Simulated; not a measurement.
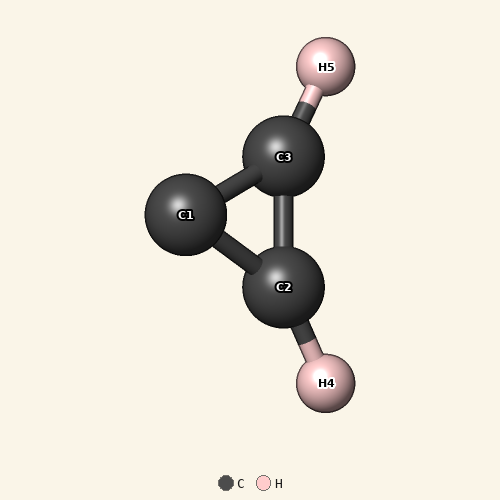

The system is C₃H₂ (SMILES C1=CC=1) with the probe H; the picture shows it without the atoms that are moved over the map. The probe is moved over a plane parallel to the molecule's main plane, 1.70 Å above it. First axis: x of the probe's H atom. Second axis: y of the probe's H atom. Nothing is relaxed (molecule and probe rigid). The grid has 19 × 19 points; 190 points were computed and 171 follow by symmetry. Points are written as (first, second). Energies are in kJ/mol, from the lowest grid point. Method: UKS CAM-B3LYP-D4/def2-SVPD.

Range: x of the probe's H atom from −2.97 to 2.97 Å; y of the probe's H atom from −2.97 to 2.97 Å.

Question: Predict the map.

Answer: The lowest grid point is at (1.32 Å, 0.00 Å) [nearest 1 C at 1.77 Å]. It is the only kind of minimum in the scanned range. The highest grid point, (0.00 Å, 0.00 Å) [nearest 3 C at 1.88 Å], lies 129 kJ/mol above the lowest. Fitted over the points near the minimum, the curvatures are about 1.4 and 2.2 eV/Å² along the soft and the stiff direction.

| y of the probe's H atom ↓, x of the probe's H atom → | −2.64 | −1.98 | −1.32 | −0.66 | 0.00 | 0.66 | 1.32 | 1.98 | 2.64 |
| --- | --- | --- | --- | --- | --- | --- | --- | --- | --- |
| 2.64 | 41 | 41 | 44 | 45 | 43 | 41 | 40 | 40 | 41 |
| 1.98 | 41 | 45 | 52 | 55 | 51 | 45 | 40 | 39 | 40 |
| 1.32 | 41 | 48 | 59 | 63 | 61 | 54 | 40 | 37 | 39 |
| 0.66 | 41 | 49 | 63 | 76 | 86 | 61 | 22 | 28 | 37 |
| 0.00 | 41 | 49 | 70 | 107 | 129 | 62 | 0 | 19 | 36 |
| −0.66 | 41 | 49 | 63 | 76 | 86 | 61 | 22 | 28 | 37 |
| −1.32 | 41 | 48 | 59 | 63 | 61 | 54 | 40 | 37 | 39 |
| −1.98 | 41 | 45 | 52 | 55 | 51 | 45 | 40 | 39 | 40 |
| −2.64 | 41 | 41 | 44 | 45 | 43 | 41 | 40 | 40 | 41 |

The table holds every second grid line.

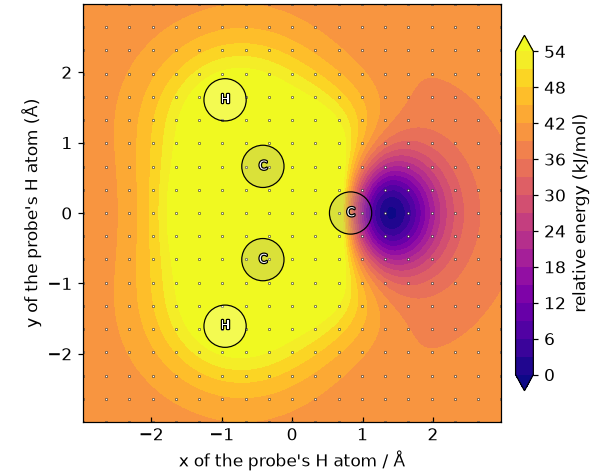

In the figure: filled contours, dots at the grid points, labelled circles for the molecule's atoms, projected on the plane, one colour for all values above the top of the scale. Between grid points the surface is interpolated.

Time for the 190 points that were run: 18 min on 1 thread of Arm Neoverse N1 (shared host).
